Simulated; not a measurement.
Single-point calculation of Sn₃Ge₁₃

- system: Sn₃Ge₁₃ (Cm, 16 atoms in the cell)
- method: DFT r2SCAN, scalar-relativistic, plane waves, PAW, no spin polarisation

The structure was built on a prototype by a generator; it need not be a known phase. Figures and captions count atoms from 1; the log counts them from 0 in places.

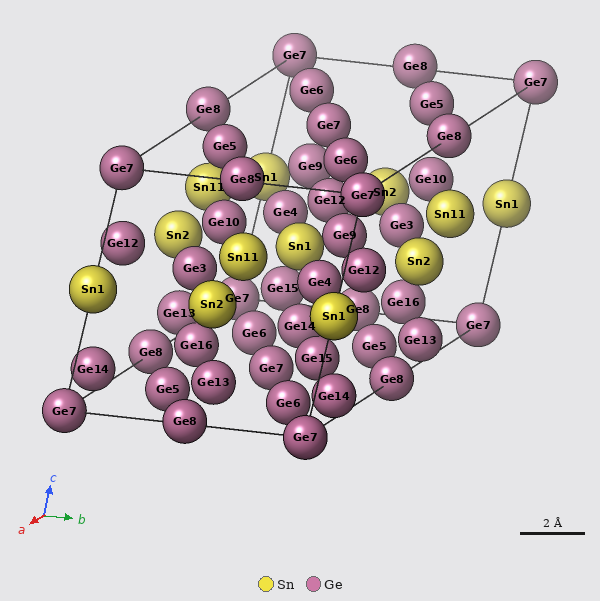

Figure 1. The input geometry (spheres-only view of the cell 2 times as large as that of the calculation, set on its symmetry axes, seen slightly off an axis; atoms are numbered from 1 in the order of the input).

The input:
```yaml
crystal:
  lattice:
    - [0.0012113279, 5.8471028559, -5.8563877235]
    - [5.8483141837, 5.8483141837, 0.0]
    - [5.8507555083, -0.0024413245, -5.8600331638]
  atoms:
    - { symbol: Sn, position: [0.4998039332, -0.0001474312, 0.5004909291] }
    - { symbol: Sn, position: [0.4865256535, 0.5043037353, 0.504866876] }
    - { symbol: Ge, position: [0.0038911141, -0.0133190873, 0.5047074161] }
    - { symbol: Ge, position: [0.0038911141, 0.5047205572, 0.5047074161] }
    - { symbol: Ge, position: [0.4993568842, -8.86281e-05, -0.0002710986] }
    - { symbol: Ge, position: [0.4993568842, 0.5010028425, -0.0002710986] }
    - { symbol: Ge, position: [0.0013995237, -0.000901247, 0.0004029703] }
    - { symbol: Ge, position: [0.0045452403, 0.5040554446, -0.0126561294] }
    - { symbol: Ge, position: [0.3657931243, 0.3843204708, 0.3649495138] }
    - { symbol: Ge, position: [0.3657931243, 0.8849368912, 0.3649495138] }
    - { symbol: Sn, position: [0.8882602895, 0.3706299441, 0.3704798222] }
    - { symbol: Ge, position: [0.8883643013, 0.8706073531, 0.3704209925] }
    - { symbol: Ge, position: [0.3702340382, 0.3706495656, 0.8884668307] }
    - { symbol: Ge, position: [0.3703885734, 0.8708325238, 0.887946379] }
    - { symbol: Ge, position: [0.8761981009, 0.3746637424, 0.8754048335] }
    - { symbol: Ge, position: [0.8761981009, 0.8737333232, 0.8754048335] }
basis:
  ecutwfc: 500
kpoints:
  mp_grid: { grid: [6, 6, 6] }
  band_path:
    path: [[0.0, 0.0, 0.0], [0.0, 0.0, 0.16666667], [0.0, 0.0, 0.33333333]]
    npoints: 1
hamiltonian:
  xc: r2scan
scf:
  occupations: { method: gaussian, width: 0.1 }
  n_extra_bands: 11
output:
  forces: true
  stress: true
  eigenvalues: true
```

Launched with:
```bash
dft run input.yaml --threads 4 --pin off --max-ram 10240MiB --backend cpu --events-out ev --progress --plain --runs-dir out
```

The program's output:
```
scf.n_extra_bands = 11 over 112 filled bands (N_el = 224.0): the run solves 123 bands
Engine: dft, aarch64-unknown-linux-gnu
Pseudopotentials: kind: paw
Pseudopotential: Sn, paw, valence charge 14, recommended cutoff 500 eV (meta_gga), Sn.paw
Pseudopotential: Ge, paw, valence charge 14, recommended cutoff 500 eV (meta_gga), Ge.paw
Functional definition: r2SCAN
  parameter k0 = 0.174
  parameter k1 = 0.065
  parameter a1 = 4.9479
  exchange = r2scan_x(k0 = k0, k1 = k1, a1 = a1)
  correlation = r2scan_c
Crystal: 16 atoms, lattice volume = 400.818 Å³
Basis set: ecut = 500 eV, 10087 PW (Γ), exchange–correlation on 256×256×256 points (64 copies of the dense FFT grid, shifted against one another)
Bands: 123, of which v1, the nominal top of the filled ones, is band 112 counted from 1 (111 counted from 0)
Symmetry: 2 space group operations
Space group: Cm (ITA 8), of the structure as read, at distance tolerance 7.4e-5 Å
k-points: 68 of 216 (time reversal used)
Non-local potential: Sn, projectors of the file, l = 0: 2, l = 1: 2, l = 2: 2, l = 3: 2
Non-local potential: Ge, projectors of the file, l = 0: 2, l = 1: 2, l = 2: 3, l = 3: 1
PAW form: soft (Blöchl's): semilocal exchange-correlation on the pseudo side does not see the compensation charge
PAW frozen core: Sn, regenerated for the run's functional (the file was generated under x = pbe(κ = 0.804, μ = 0.2195149727645171), c = pbe(β = 0.06672455060314922))
PAW frozen core: Ge, regenerated for the run's functional (the file was generated under x = pbe(κ = 0.804, μ = 0.2195149727645171), c = pbe(β = 0.06672455060314922))
PAW one-centre angular grid: Sn, 590 points (default); XC on 249 of its mesh's 2787 points in the sphere
PAW one-centre angular grid: Ge, 590 points (default); XC on 160 Gauss nodes
Initial density: superposition of atomic densities (neutral atoms: chi_scale 0, normalization atom), corrected by the library's trained network
Initial wavefunctions: pseudopotential atomic-orbital guess
Functional: x = r2scan, c = r2scan; τ floored in thin density (d = 2e-4 eV/Å³)
SCF iter   1: F=—  HF=-74052.760385 eV  |F-HF|=—  |Δ(HF+E_count)|=         —  Δρ=5.89e-3  dr2=6.94e-2  dr2_τ=3.61e-2  ethr=1.77e-3  ⟨swp⟩=5.9  Hψ=32213  notcnv=0
preconditioner: auto → Kerker (q_TF=auto, 2.476 Å⁻¹)  [metal: Δε(μ)=0.034 eV  Ē_g=21.479 eV  σ=0.100 eV  W_gap=0.19  n_scr=112 (ndim 8)  ℏωp=27.8 eV  f_vac=0.079  D(μ)=0.74/eV (n_scr^D=0)]
SCF iter   2: F=—  HF=-74052.819982 eV  |F-HF|=—  |Δ(HF+E_count)|=   5.96e-2  Δρ=2.14e-3  dr2=2.38e-2  dr2_τ=1.52e-4  ethr=3.10e-5  ⟨swp⟩=2.0  Hψ=18302  notcnv=0  defer=261
SCF iter   3: F=—  HF=-74052.818628 eV  |F-HF|=—  |Δ(HF+E_count)|=   1.35e-3  Δρ=1.31e-3  dr2=1.32e-2  dr2_τ=3.06e-5  ethr=1.06e-5  ⟨swp⟩=1.0  Hψ=8102  notcnv=0  defer=261
SCF iter   4: F=—  HF=-74052.816053 eV  |F-HF|=—  |Δ(HF+E_count)|=   2.57e-3  Δρ=3.23e-4  dr2=1.81e-3  dr2_τ=3.38e-6  ethr=5.89e-6  ⟨swp⟩=2.0  Hψ=9638  notcnv=0  defer=261
SCF iter   5: F=—  HF=-74052.815807 eV  |F-HF|=—  |Δ(HF+E_count)|=   2.46e-4  Δρ=1.83e-4  dr2=3.86e-4  dr2_τ=1.74e-6  ethr=8.10e-7  ⟨swp⟩=2.0  Hψ=12750  notcnv=0  defer=261
SCF iter   6: F=—  HF=-74052.815683 eV  |F-HF|=—  |Δ(HF+E_count)|=   1.24e-4  Δρ=8.56e-5  dr2=7.78e-5  dr2_τ=3.67e-7  ethr=1.72e-7  ⟨swp⟩=2.0  Hψ=15723  notcnv=0  defer=261
SCF iter   7: F=—  HF=-74052.815475 eV  |F-HF|=—  |Δ(HF+E_count)|=   2.08e-4  Δρ=4.16e-5  dr2=1.54e-5  dr2_τ=8.34e-8  ethr=3.47e-8  ⟨swp⟩=2.0  Hψ=12129  notcnv=0  defer=262
SCF iter   8: F=—  HF=-74052.815477 eV  |F-HF|=—  |Δ(HF+E_count)|=   2.04e-6  Δρ=1.42e-5  dr2=1.66e-6  dr2_τ=1.13e-8  ethr=6.89e-9  ⟨swp⟩=2.0  Hψ=10610  notcnv=0  defer=262
SCF iter   9: F=—  HF=-74052.815477 eV  |F-HF|=—  |Δ(HF+E_count)|=   4.23e-7  Δρ=8.39e-6  dr2=3.81e-7  dr2_τ=2.95e-9  ethr=7.41e-10  ⟨swp⟩=2.0  Hψ=15725  notcnv=0  defer=262
SCF iter  10: F=—  HF=-74052.815477 eV  |F-HF|=—  |Δ(HF+E_count)|=   1.62e-7  Δρ=3.95e-6  dr2=1.32e-7  dr2_τ=8.27e-10  ethr=4.46e-11  ⟨swp⟩=9.1  Hψ=37592  notcnv=0
SCF iter  11: F=-74052.815477 eV  HF=-74052.815477 eV  |F-HF|=4.61e-9  |Δ(HF+E_count)|=  9.02e-10  Δρ=1.60e-6  dr2=2.97e-8  dr2_τ=1.08e-10  ethr=4.46e-11  ⟨swp⟩=4.0  Hψ=25374  notcnv=0
SCF 1 converged in 11 iterations: F = -74052.815477 eV  dr2 = 2.97e-8
  greatest PAW one-centre occupation: 0.998 electrons in one spin orbital (limit 2), on the Ge atom at site 2 (counted from 0), in its partial waves of l = 2
```

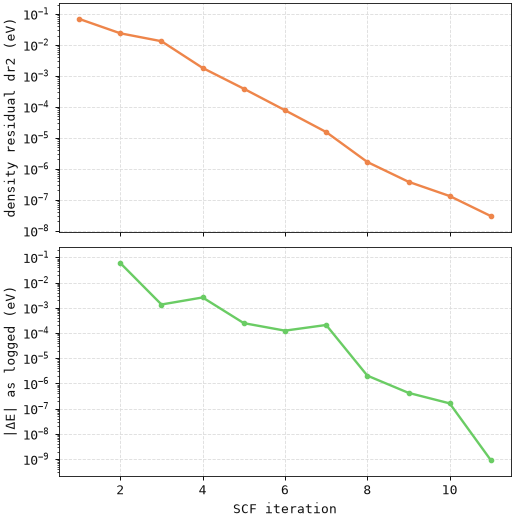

Figure 2. Convergence of the self-consistent field: density residual dr2 and size of the energy change against the SCF iteration. The residual falls at every step.

```
NSCF: frozen V_eff on 3 k-points
SCF converged after 11 iterations
Free energy (F): -74052.815477 eV
Harris-Foulkes:  -74052.815477 eV  (|F-HF|=4.61e-9)
Internal energy: -74052.811299 eV  (E = F + TS)
E sigma→0 (E₀):  -74052.813388 eV
Entropy (-TS):   -0.004178 eV (-0.261 meV/atom)
Fermi energy:    8.137747 eV
--- Per-component energies (eV) ---
  E_band       = -2501.671512
  E_kinetic    = 2001.785986
  E_local      = -36009.682757  (includes V_loc(G=0)·N_el)
  E_nonlocal   = 5358.351311
  E_hartree    = 16299.954233
  E_xc         = -2018.620229
  E_vxc        = -1191.979580  (∫ρ·V_xc dr)
  E_paw        = -38924.922679  (= ΣΔE_a)
  E_vpaw       = -5329.600563  (= ΣTr[D̂ρ^β])
  E_aug_tail   = 0.000187  (compensation charges beyond the density's cutoff)
  E_vtau       = 69.543251  (kinetic-family band-sum trace: ∫τ·v_τ [+ j·A + Jᵃ·Aᵃ] dr)
  E_ewald      = -20747.768355
  E_core_change = -11.908995  (= ΣΔE_core)
  E_smearing   = -0.004178  (= −TS)
  E_closure    = 0.000000  (closes the sum)
  Σ components = -74052.815477   (vs F -74052.815477, Δ=0.00e0)
--- Forces (eV/Å), atoms counted from 1 ---
  atom   1  Sn    -0.01022709     0.01022709     0.03967827
  atom   2  Sn    -0.02108034     0.02108034     0.02214149
  atom   3  Ge    -0.02665942     0.05506072     0.02136953
  atom   4  Ge    -0.05506072     0.02665942     0.02136953
  atom   5  Ge     0.04525743    -0.03482921    -0.01113815
  atom   6  Ge     0.03482921    -0.04525743    -0.01113815
  atom   7  Ge     0.00496307    -0.00496307    -0.03406638
  atom   8  Ge     0.01816009    -0.01816009    -0.04873674
  atom   9  Ge     0.03755973    -0.00243003    -0.03052517
  atom  10  Ge     0.00243003    -0.03755973    -0.03052517
  atom  11  Sn     0.02468491    -0.02468491     0.00610078
  atom  12  Ge     0.02656447    -0.02656447    -0.03003584
  atom  13  Ge    -0.02491591     0.02491591     0.04519623
  atom  14  Ge    -0.01961342     0.01961342     0.01295651
  atom  15  Ge    -0.00092028     0.03597328     0.01367864
  atom  16  Ge    -0.03597328     0.00092028     0.01367864
  max |Σ_I F_I| component: 4.03e-6 eV/Å
--- Stress (GPa, compression-positive) ---
        0.145674      -0.004107       0.008514
       -0.004107       0.145674      -0.008514
        0.008514      -0.008514       0.140171
  P = ⅓ Tr σ = 0.1438 GPa (1.438 kbar)
--- Band table (eV; the first three rows and the last of 68) ---
  k-point 0: bands = ["-17.5151", "-17.5006", "-17.4897", "-17.4858", "-17.4719", "-17.4708", "-17.4594", "-17.4454", "-17.4386", "-17.4374", "-17.4316", "-17.4251", "-17.4121", "-17.4046", "-17.3977", "-17.3893", "-17.3739", "-17.3719", "-17.3628", "-17.3627", "-17.3518", "-17.3406", "-17.3389", "-17.3159", "-17.3148", "-17.2920", "-17.2868", "-17.2844", "-17.2526", "-17.2403", "-17.2359", "-17.2290", "-17.2179", "-17.2155", "-17.2114", "-17.2074", "-17.2037", "-17.2016", "-17.1912", "-17.1868", "-17.1788", "-17.1718", "-17.1710", "-17.1660", "-17.1631", "-17.1596", "-17.1475", "-17.1456", "-17.1381", "-17.1296", "-17.1271", "-17.1235", "-17.1013", "-17.0923", "-17.0692", "-17.0386", "-17.0364", "-17.0094", "-17.0049", "-16.9939", "-16.9920", "-16.9909", "-16.9894", "-16.9605", "-16.9575", "-14.1599", "-14.0574", "-14.0566", "-14.0525", "-14.0173", "-14.0101", "-13.9826", "-13.9826", "-13.9218", "-13.9215", "-13.8748", "-13.8693", "-13.7899", "-13.7876", "-13.6883", "-4.6951", "-2.8461", "-2.7938", "-2.5824", "-2.4745", "-1.0793", "-1.0306", "-1.0274", "-0.7138", "-0.5798", "-0.3058", "0.5254", "0.5803", "0.6725", "0.7622", "4.9286", "4.9885", "4.9902", "5.0146", "5.0177", "5.0876", "6.3384", "6.5035", "6.5253", "6.6057", "6.7098", "6.7825", "6.8507", "7.0397", "7.5293", "8.0253", "8.1164", "8.1589", "8.2168", "8.2188", "8.5466", "8.6604", "9.0252", "9.0561", "9.0614", "9.1393", "9.1603", "9.4984"]
  k-point 1: bands = ["-17.5152", "-17.5011", "-17.4901", "-17.4861", "-17.4723", "-17.4713", "-17.4601", "-17.4455", "-17.4388", "-17.4380", "-17.4321", "-17.4254", "-17.4121", "-17.4047", "-17.3975", "-17.3878", "-17.3731", "-17.3713", "-17.3617", "-17.3616", "-17.3497", "-17.3391", "-17.3376", "-17.3180", "-17.3139", "-17.2920", "-17.2857", "-17.2857", "-17.2528", "-17.2422", "-17.2352", "-17.2290", "-17.2177", "-17.2162", "-17.2119", "-17.2075", "-17.2038", "-17.2024", "-17.1910", "-17.1862", "-17.1804", "-17.1718", "-17.1706", "-17.1661", "-17.1637", "-17.1598", "-17.1484", "-17.1456", "-17.1382", "-17.1292", "-17.1271", "-17.1230", "-17.1008", "-17.0924", "-17.0691", "-17.0386", "-17.0364", "-17.0095", "-17.0049", "-16.9939", "-16.9920", "-16.9907", "-16.9893", "-16.9604", "-16.9574", "-14.1599", "-14.0574", "-14.0566", "-14.0525", "-14.0173", "-14.0101", "-13.9829", "-13.9826", "-13.9218", "-13.9215", "-13.8748", "-13.8693", "-13.7899", "-13.7874", "-13.6883", "-4.6147", "-2.9734", "-2.8021", "-2.6164", "-2.4443", "-1.6129", "-1.4102", "-1.0200", "-0.4408", "-0.2346", "0.1159", "0.5732", "0.6902", "0.8338", "1.0848", "4.7274", "4.7471", "4.8122", "5.0448", "5.0847", "5.1040", "5.7269", "5.8872", "6.2114", "6.3940", "6.5391", "6.5568", "6.6208", "6.7290", "6.8101", "8.0477", "8.0576", "8.1514", "8.6967", "8.7763", "8.8895", "9.0243", "9.1829", "9.3906", "9.5562", "9.6134", "9.6593", "9.9492"]
  k-point 2: bands = ["-17.5156", "-17.5020", "-17.4908", "-17.4868", "-17.4731", "-17.4724", "-17.4612", "-17.4459", "-17.4393", "-17.4389", "-17.4332", "-17.4260", "-17.4120", "-17.4051", "-17.3971", "-17.3849", "-17.3718", "-17.3702", "-17.3600", "-17.3597", "-17.3435", "-17.3357", "-17.3347", "-17.3234", "-17.3115", "-17.2920", "-17.2891", "-17.2835", "-17.2534", "-17.2463", "-17.2332", "-17.2291", "-17.2188", "-17.2171", "-17.2131", "-17.2078", "-17.2042", "-17.2033", "-17.1905", "-17.1851", "-17.1832", "-17.1718", "-17.1699", "-17.1662", "-17.1654", "-17.1605", "-17.1502", "-17.1456", "-17.1382", "-17.1285", "-17.1269", "-17.1222", "-17.0998", "-17.0924", "-17.0688", "-17.0386", "-17.0365", "-17.0097", "-17.0051", "-16.9940", "-16.9919", "-16.9902", "-16.9890", "-16.9602", "-16.9572", "-14.1598", "-14.0574", "-14.0566", "-14.0525", "-14.0173", "-14.0101", "-13.9833", "-13.9826", "-13.9218", "-13.9213", "-13.8747", "-13.8693", "-13.7900", "-13.7871", "-13.6884", "-4.3809", "-3.4515", "-2.6661", "-2.5327", "-2.3760", "-2.0739", "-1.8272", "-1.3920", "0.1148", "0.2416", "0.5428", "0.6668", "0.8810", "1.0872", "2.0810", "4.3470", "4.3692", "4.4290", "4.8486", "4.8586", "5.1108", "5.2658", "5.2848", "5.2916", "5.3352", "6.0476", "6.2037", "6.3132", "6.8250", "6.8291", "7.7304", "7.7449", "8.2173", "9.1085", "9.1823", "9.1965", "9.3964", "9.7759", "9.9885", "10.1844", "10.7731", "10.8299", "10.8507"]
  k-point 67: bands = ["-17.5190", "-17.5073", "-17.4940", "-17.4910", "-17.4743", "-17.4723", "-17.4631", "-17.4518", "-17.4400", "-17.4366", "-17.4258", "-17.4116", "-17.4026", "-17.4018", "-17.3926", "-17.3790", "-17.3742", "-17.3682", "-17.3487", "-17.3472", "-17.3448", "-17.3445", "-17.3350", "-17.3291", "-17.3159", "-17.3057", "-17.2954", "-17.2915", "-17.2541", "-17.2469", "-17.2356", "-17.2295", "-17.2243", "-17.2177", "-17.2144", "-17.2088", "-17.2084", "-17.2005", "-17.1885", "-17.1855", "-17.1821", "-17.1787", "-17.1693", "-17.1632", "-17.1631", "-17.1582", "-17.1488", "-17.1433", "-17.1370", "-17.1277", "-17.1211", "-17.1209", "-17.0981", "-17.0900", "-17.0681", "-17.0386", "-17.0367", "-17.0098", "-17.0053", "-16.9945", "-16.9921", "-16.9910", "-16.9898", "-16.9608", "-16.9581", "-14.1597", "-14.0575", "-14.0568", "-14.0525", "-14.0174", "-14.0100", "-13.9836", "-13.9832", "-13.9214", "-13.9214", "-13.8747", "-13.8691", "-13.7890", "-13.7873", "-13.6885", "-3.8617", "-3.6182", "-3.0127", "-2.9739", "-2.6621", "-2.5512", "-1.0080", "-0.9478", "-0.5972", "-0.2554", "1.4182", "1.4605", "1.5665", "1.8816", "3.2310", "3.5423", "4.1666", "4.1915", "4.2495", "4.2825", "4.2896", "4.4033", "4.4321", "4.4951", "5.7977", "5.8918", "6.0163", "6.2799", "6.3278", "6.5389", "6.9247", "6.9675", "9.1447", "9.2608", "9.7117", "9.9647", "10.1144", "10.5079", "10.9338", "11.2661", "12.2420", "12.2580", "12.3039"]
```

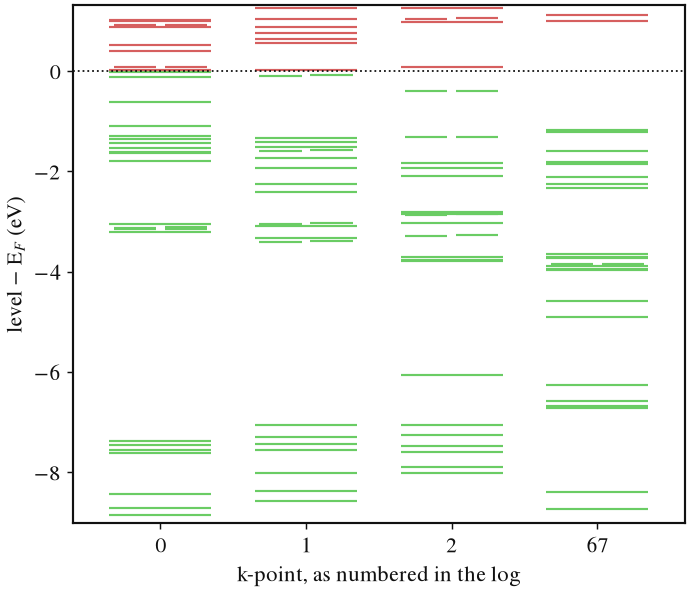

Figure 3. Kohn–Sham levels near the Fermi level (dotted) at the few k-points that the log prints; levels within 0.02 eV of each other stand side by side. Among these points the highest filled and lowest empty levels are 0.04 eV apart, which is the gap on the mesh.

Key numbers:

- outcome: converged
- space group (tolerance 0.01 Å): Cm (8)
- electrons treated: 224
- free energy: −74052.8155 eV
- Fermi energy: 8.138 eV
- gap on the k-point mesh: 0.04 eV
- gap on the band path: 0.04 eV
- pressure: 0.14 GPa
- largest force (length of the vector): 0.065 eV/Å
- hardware: 4 threads of Arm Neoverse V2, 128 GiB of memory available, shared host
- wall time: 5.2 min (CPU time 21 min)
- peak memory: 4.1 GiB
